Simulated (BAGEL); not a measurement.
**CH2N (SMILES [H]/[C]=N\[H]): UHF/STO-3G (density fitting with qzvpp-jkfit)**

Aim: the vertical ionisation energy of CH2N at UHF/STO-3G (density fitting with qzvpp-jkfit), from 2 runs. 

Program for the calculation: BAGEL 1.2.2.

5 further runs of the same task are left out: 4 that didn't finish, 1 set aside as unsound or not needed.

**1. The structure to begin with**

The species is CH2N (4 atoms), meant as a doublet with charge 0. As SMILES, `[H]/[C]=N\[H]`. Geometry: relaxed at GFN2-xTB.

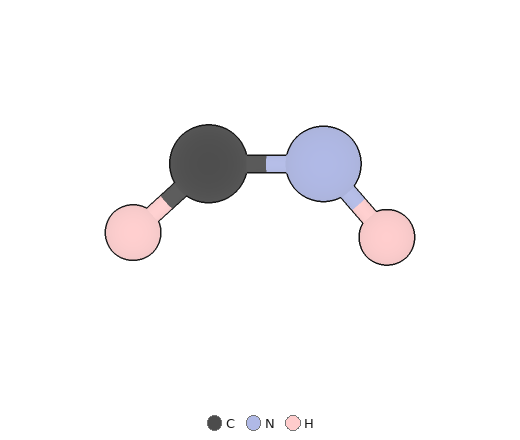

Viewed from a chosen angle; carbon dark grey, nitrogen light blue, hydrogen pink.

**2. A single-point energy at UHF/STO-3G (density fitting with qzvpp-jkfit)**

File hf.json:

```json
{ "bagel" : [

{
  "title" : "molecule",
  "basis" : "sto-3g",
  "df_basis" : "qzvpp-jkfit",
  "angstrom" : true,
  "geometry" : [
    { "atom" : "C", "xyz" : [       0.385180,      -0.232320,       0.515520 ] },
    { "atom" : "N", "xyz" : [       0.247250,       0.607200,      -0.344340 ] },
    { "atom" : "H", "xyz" : [      -0.141410,      -1.107130,       0.869550 ] },
    { "atom" : "H", "xyz" : [      -0.491010,       0.732250,      -1.040720 ] }
  ]
},

{
  "title" : "uhf",
  "nopen" : 1
},

{
  "title" : "print",
  "file" : "orbitals.molden",
  "orbitals" : true
}

]}
```

Run with:

```bash
BAGEL_NUM_THREADS=1 BAGEL hf.json > hf.out
```

The log of the run:

```text
* using 1 threads per process

  ===============================================================
  ===============================================================

  *** Geometry ***

  { "atom" : "C", "xyz" : [      0.727885,     -0.439021,      0.974192 ] },
  { "atom" : "N", "xyz" : [      0.467235,      1.147442,     -0.650708 ] },
  { "atom" : "H", "xyz" : [     -0.267226,     -2.092172,      1.643211 ] },
  { "atom" : "H", "xyz" : [     -0.927874,      1.383752,     -1.966676 ] },

  Number of auxiliary basis functions:      188

  Since a DF basis is specified, we compute 2- and 3-index integrals:
    o Being stored without compression. Storage requirement is 0.000 GB

  Number of basis functions:       12
  Number of electrons      :       15

    * METHOD: MOLECULE                             0.02

  *** Open-shell HF ***

  === Nuclear Repulsion ===
    28.4305043189

      * DIIS with orbital gradients will be used.

  === UHF iteration (sto-3g) ===
      0        -92.13609784          0.04615144           0.00
      1        -92.15871694          0.02625556           0.00
      2        -92.16508988          0.01799403           0.00
      3        -92.16822014          0.00406855           0.00
      4        -92.16972566          0.00194510           0.00
      5        -92.17120945          0.00048988           0.00
      6        -92.17193850          0.00027913           0.00
      7        -92.17230449          0.00026415           0.00
      8        -92.17358576          0.00027160           0.00
      9        -92.17407273          0.00024257           0.00
     10        -92.17372648          0.00030906           0.00
     11        -92.17393311          0.00050447           0.00
     12        -92.17431991          0.00013868           0.00
     13        -92.17443861          0.00011894           0.00
     14        -92.17455627          0.00002979           0.00
     15        -92.17457014          0.00001396           0.00
     16        -92.17457022          0.00000106           0.00
     17        -92.17457022          0.00000052           0.00
     18        -92.17457022          0.00000013           0.00
     19        -92.17457022          0.00000010           0.00
     20        -92.17457022          0.00000006           0.00
     21        -92.17457022          0.00000003           0.00
     22        -92.17457022          0.00000002           0.00
     23        -92.17457022          0.00000001           0.00
    * SCF iteration converged.

    * S^2 (UHF) is 0.9462

    * Permanent dipole moment:
           (    0.584344,     0.402868,     0.106243) a.u.

    * METHOD: UHF                                  0.05

    * METHOD: PRINT                                0.00

  ===============================================================
```

Run time: 0.24 s. Hardware: 1 thread of Arm Neoverse V2, shared host.

**3. The singlet cation, same level**

File calc.json:

```json
{ "bagel" : [

{
  "title" : "molecule",
  "basis" : "sto-3g",
  "df_basis" : "qzvpp-jkfit",
  "angstrom" : "true",
  "geometry" : [
    { "atom" : "C", "xyz" : [       0.385180,      -0.232320,       0.515520 ] },
    { "atom" : "N", "xyz" : [       0.247250,       0.607200,      -0.344340 ] },
    { "atom" : "H", "xyz" : [      -0.141410,      -1.107130,       0.869550 ] },
    { "atom" : "H", "xyz" : [      -0.491010,       0.732250,      -1.040720 ] }
  ]
},

{
  "title" : "hf",
  "charge" : 1
},

{
  "title" : "print",
  "file" : "orbitals.molden",
  "orbitals" : "true"
}

]}
```

Run with:

```bash
BAGEL_NUM_THREADS=1 BAGEL calc.json > calc.out
```

The log of the run:

```text
* using 1 threads per process

  ===============================================================
  ===============================================================

  *** Geometry ***

  { "atom" : "C", "xyz" : [      0.727885,     -0.439021,      0.974192 ] },
  { "atom" : "N", "xyz" : [      0.467235,      1.147442,     -0.650708 ] },
  { "atom" : "H", "xyz" : [     -0.267226,     -2.092172,      1.643211 ] },
  { "atom" : "H", "xyz" : [     -0.927874,      1.383752,     -1.966676 ] },

  Number of auxiliary basis functions:      188

  Since a DF basis is specified, we compute 2- and 3-index integrals:
    o Being stored without compression. Storage requirement is 0.000 GB

  Number of basis functions:       12
  Number of electrons      :       15

    * METHOD: MOLECULE                             0.02

  *** RHF ***

  === Nuclear Repulsion ===
    28.4305043189

      * DIIS with orbital gradients will be used.

  === RHF iteration (sto-3g) ===
      0        -91.86166581          0.03939689           0.00
      1        -91.87228184          0.04174948           0.00
      2        -91.91762063          0.00314898           0.00
      3        -91.91829405          0.00060298           0.00
      4        -91.91832187          0.00017361           0.00
      5        -91.91832532          0.00007532           0.00
      6        -91.91832609          0.00003770           0.00
      7        -91.91832635          0.00001846           0.00
      8        -91.91832639          0.00000321           0.00
      9        -91.91832639          0.00000113           0.00
     10        -91.91832639          0.00000025           0.00
     11        -91.91832639          0.00000009           0.00
     12        -91.91832639          0.00000003           0.00
     13        -91.91832639          0.00000002           0.00
     14        -91.91832639          0.00000001           0.00
     15        -91.91832639          0.00000000           0.00
    * SCF iteration converged.

    * Permanent dipole moment:
           (    0.559647,     0.592844,    -0.082993) a.u.

    * METHOD: HF                                   0.03

    * METHOD: PRINT                                0.00

  ===============================================================
```

Wall time 0.22 s (1 thread of Arm Neoverse V2, shared host).

**4. Summary of results**

Level: UHF/STO-3G (density fitting with qzvpp-jkfit).

| quantity | value |
| --- | --- |
| doublet CH2N: total energy | -92.17457 Eh |
| doublet CH2N: dipole moment | 1.82 D |
| doublet CH2N: ⟨S²⟩ | 0.946 |
| singlet cation: total energy | -91.91833 Eh |
| singlet cation: HOMO energy | -21.92 eV |
| singlet cation: LUMO energy | -5.98 eV |
| singlet cation: HOMO–LUMO gap | 15.94 eV |
| vertical ionisation energy (to the singlet cation) | 6.973 eV |

In words: Removing an electron at fixed nuclei costs 6.97 eV (161 kcal/mol). Only the singlet of the ionised species was computed; a triplet could lie lower. In a minimal basis such a difference can be off by several eV, whatever the method. ⟨S²⟩ (doublet CH2N) is 0.95 where a pure doublet has 0.75: the reference is spin-contaminated.
